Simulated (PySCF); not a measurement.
# C2H8OS2Si2: NMR shielding calculation

System: C2H8OS2Si2.
Method: GIAO PBE0/pcSseg-1 NMR shielding, non-relativistic, gas phase (PySCF 2.14.0).

The geometry comes from this level: GFN2-xTB. It belongs to a series of runs on one base structure; here: PBE0/pcSseg-1; conv 1e-07. Figures and captions count atoms from 1; the log counts them from 0 in places.

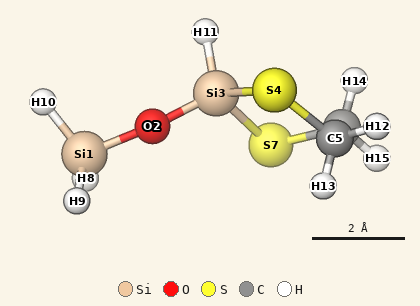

*The structure as given in the input (ball-and-stick view, seen at a tilt; atoms are numbered from 1 in the order of the input).*

Bond lengths as drawn: C–C 1.51 Å, C–H 1.09 Å, C–S 1.83 Å, H–Si 1.45 to 1.46 Å, O–Si 1.60 to 1.63 Å and S–Si 2.14 Å.

**The input**
```
{"job": {"kind": "nmr", "xc": "PBE0", "basis": "pcSseg-1", "pop": false, "scf": {"conv": 1e-07}}, "charge": 0, "multiplicity": 1}
Si     3.270700    -0.575386    -0.119633
O      1.779654     0.071109    -0.283248
Si     0.415630     0.767224     0.171709
S     -0.942786     1.030274    -1.457511
C     -2.238207    -0.082582    -0.798187
C     -2.315943    -0.014730     0.709602
S     -0.723639    -0.492404     1.465603
H      3.313064    -1.246690     1.175424
H      3.373230    -1.484741    -1.253957
H      4.180736     0.563954    -0.183878
H      0.694976     2.046260     0.796347
H     -3.177579     0.241228    -1.245195
H     -2.010310    -1.095111    -1.132225
H     -2.561259     0.992650     1.046571
H     -3.062679    -0.713066     1.086665
```

The first line tells a small driver script what to run in PySCF; the rest is the geometry in Å.

Machine: 1 CPU thread, shared host.

Command:
```bash
OMP_NUM_THREADS=1 python <driver script> task.json out
```

**The program's output**
```
final grid: 123944 points
cycle   1  E = -1530.8691214263  dE =  8.646e-01  |g| = 7.699e-01  |ddm| = 3.721e+00
cycle   2  E = -1530.6886859427  dE =  1.804e-01  |g| = 1.246e+00  |ddm| = 1.620e+00
cycle   3  E = -1530.9749205949  dE = -2.862e-01  |g| = 1.085e-01  |ddm| = 1.124e+00
cycle   4  E = -1530.9773612526  dE = -2.441e-03  |g| = 4.188e-02  |ddm| = 1.728e-01
cycle   5  E = -1530.9777829241  dE = -4.217e-04  |g| = 8.357e-03  |ddm| = 5.987e-02
cycle   6  E = -1530.9778014831  dE = -1.856e-05  |g| = 3.028e-03  |ddm| = 1.519e-02
cycle   7  E = -1530.9778038874  dE = -2.404e-06  |g| = 7.688e-04  |ddm| = 4.068e-03
cycle   8  E = -1530.9778040271  dE = -1.396e-07  |g| = 2.342e-04  |ddm| = 9.005e-04
cycle   9  E = -1530.9778040409  dE = -1.387e-08  |g| = 5.435e-05  |ddm| = 2.986e-04
converged SCF energy = -1530.9778040409

GIAO shielding tensors (ppm)
atom      isotropic    diamagn.    paramagn.     s11        s22        s33       span
  0 Si     388.567     879.280    -490.713    355.177    358.683    451.839     96.662
  1 O      289.956     398.231    -108.275    229.209    318.390    322.269     93.059
  2 Si     338.009     878.668    -540.659    287.534    352.014    374.478     86.944
  3 S      583.406    1058.517    -475.111    449.269    600.832    700.118    250.849
  4 C      147.190     251.106    -103.916    119.708    154.765    167.098     47.391
  5 C      144.771     252.807    -108.036    108.111    154.159    172.042     63.931
  6 S      599.842    1059.451    -459.609    519.502    536.711    743.313    223.811
  7 H       26.601      28.963      -2.361     22.602     25.695     31.507      8.905
  8 H       26.520      28.648      -2.127     22.577     25.054     31.929      9.352
  9 H       26.494      27.784      -1.290     22.670     24.817     31.996      9.325
 10 H       25.573      28.723      -3.150     21.510     23.471     31.739     10.229
 11 H       28.793      29.403      -0.610     22.309     26.794     37.276     14.966
 12 H       28.743      31.289      -2.546     23.486     26.597     36.147     12.660
 13 H       28.993      30.623      -1.630     23.301     26.952     36.725     13.425
 14 H       28.675      29.951      -1.276     21.734     26.739     37.553     15.820
```

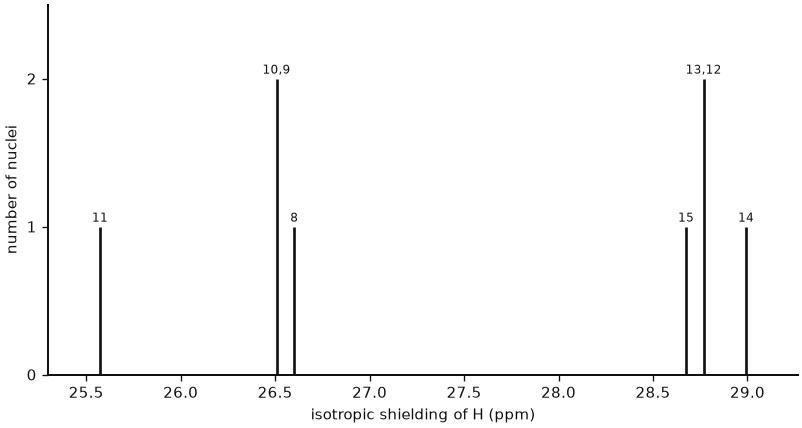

*Isotropic shieldings of the hydrogen nuclei in this fixed geometry, labelled by atom number; shielding grows to the right, so chemical shift grows to the left.*

The least shielded is H11 (25.6 ppm), the most shielded H14 (29.0 ppm).

**Summary**

- outcome: converged
- total energy: −1530.977804 hartree
- HOMO: −6.98 eV
- LUMO: −0.36 eV
- dipole moment: 0.68 D
- isotropic shielding, Si: 338.0 to 388.6 ppm
- isotropic shielding, O: 290.0 ppm
- isotropic shielding, S: 583.4 to 599.8 ppm
- isotropic shielding, C: 144.8 to 147.2 ppm
- isotropic shielding, H: 25.6 to 29.0 ppm
- wall time: 24 s
- peak memory: 0.86 GiB

Settings chosen away from the usual ones: PBE0/pcSseg-1; conv 1e-07.

Hardware: one thread of Arm Neoverse V1. The machine was shared with other jobs.
